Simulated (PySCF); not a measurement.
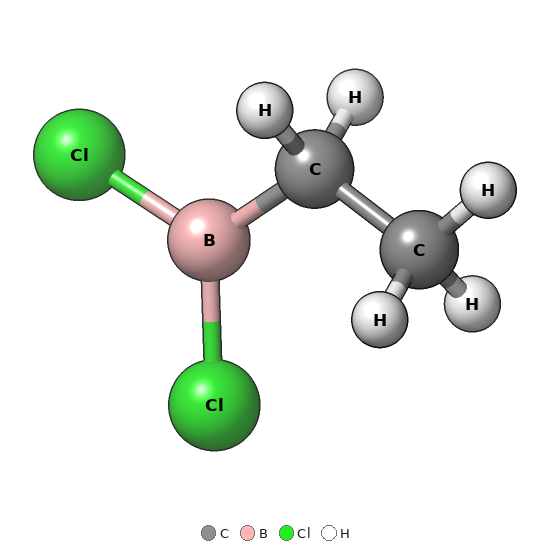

Ball-and-stick drawing of a structure. Every bond is drawn as one stick, whatever its order.

The computed structure is the end point of a PBE0-D3(BJ)/def2-SVP optimisation. No frequency run is at hand to confirm it as a minimum.

Question: Which formula does it have?

Answer: C₂H₅BCl₂, 10 atoms: 2 carbon, 5 hydrogen, 1 boron and 2 chlorine.

Question: Give a SMILES string for it.

Answer: CCB(Cl)Cl

Question: Count the bonded pairs by element.

Answer: 5 C–H, 2 B–Cl, 1 C–C, 1 C–B.

Question: Describe its rings.

Answer: It has no ring.

The parts below concern this one geometry. Atoms keep their numbers from picture to picture.

Geometry

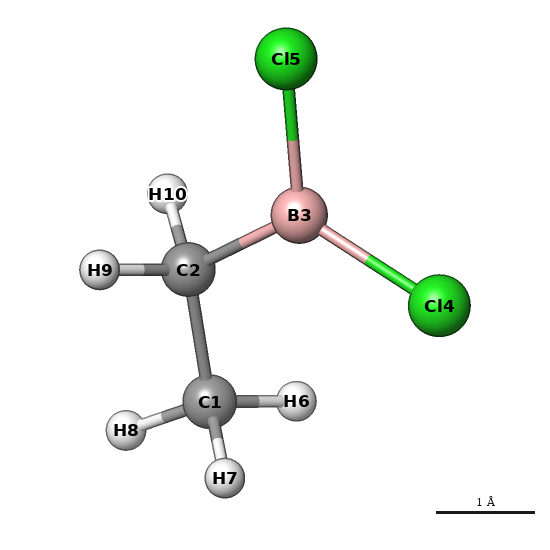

No frequency run is at hand to confirm it as a minimum.

Give these bond angles: C2–C1–H6, C2–C1–H7, C2–C1–H8, C1–C2–B3, C1–C2–H9, C1–C2–H10, B3–C2–H9, B3–C2–H10, C2–B3–Cl4, C2–B3–Cl5, Cl4–B3–Cl5.

```json
{"angle": "C2–C1–H6", "degrees": "111.4"}
{"angle": "C2–C1–H7", "degrees": "111.4"}
{"angle": "C2–C1–H8", "degrees": "111.5"}
{"angle": "C1–C2–B3", "degrees": "117.5"}
{"angle": "C1–C2–H9", "degrees": "111.0"}
{"angle": "C1–C2–H10", "degrees": "111.4"}
{"angle": "B3–C2–H9", "degrees": "105.8"}
{"angle": "B3–C2–H10", "degrees": "106.7"}
{"angle": "C2–B3–Cl4", "degrees": "122.1"}
{"angle": "C2–B3–Cl5", "degrees": "120.2"}
{"angle": "Cl4–B3–Cl5", "degrees": "117.7"}
```

NMR shielding

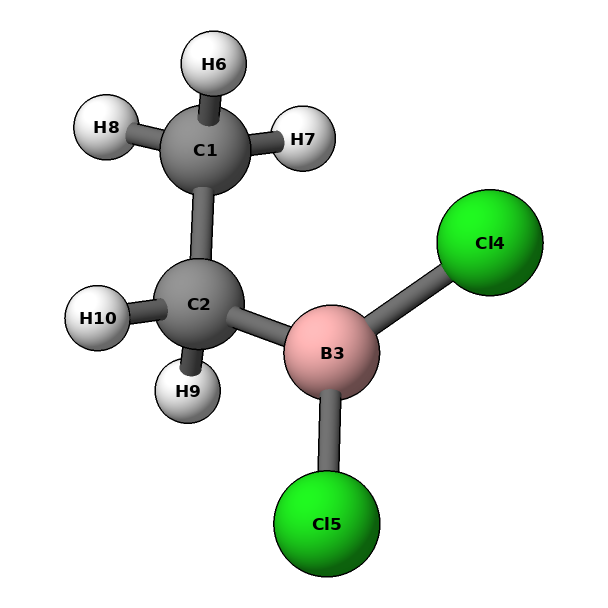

No frequency run is at hand to confirm it as a minimum. Level of theory: GIAO PBE0/pcSseg-1 NMR shielding, non-relativistic, gas phase (PySCF 2.14.0). Principal shieldings σ11 ≤ σ22 ≤ σ33, span Ω = σ33 − σ11, skew κ = 3(σiso − σ22)/Ω.

Give the shielding tensors of the B atoms.

```
atom    σ11   σ22   σ33  σiso     Ω      κ
  B3  −16.8  38.3  79.1  33.5  95.9  −0.15
```

Shieldings and span in ppm.

Core levels

No frequency run is at hand to confirm it as a minimum. Level of theory: delta-SCF UKS SCAN, pcX-2 on the ionised atom, pcseg-1 elsewhere, spin-free X2C (PySCF 2.14.0).

Give the core-electron binding energies (to vacuum; p and d levels without spin–orbit splitting) of C1 1s, C2 1s, B3 1s, Cl4 1s, Cl4 2p.

```
atom  level  binding energy (eV)
  C1     1s                290.9
  C2     1s                290.8
  B3     1s                198.3
 Cl4     1s               2829.1
 Cl4     2p                207.0
```

Electronic properties

No frequency run is at hand to confirm it as a minimum. Method: PBE0/def2-SVPD, gas phase (PySCF 2.14.0). Excitations: vertical, linear response.

Question: Give the HOMO energy (Kohn–Sham orbital) at this level.

Answer: −8.97 eV.

Question: Estimate the mean static polarisability.

Answer: 66.1 bohr³.

Question: Estimate the dipole moment.

Answer: 1.58 D.

Question: What is the brightest of the 10 lowest singlets?

Answer: 7.07 eV.

Run times: 4 timed runs behind this (inputs of 10 atoms) took 7.3 to 81 s of wall time each, on one thread (processor not recorded). Of these: PBE0/pcSseg-1 NMR shielding, 7.3 s; PBE0-D3(BJ)/def2-SVP geometry optimisation, 40 s; TDDFT PBE0/def2-SVPD, 81 s. The times give a sense of scale, and aren't a controlled comparison.
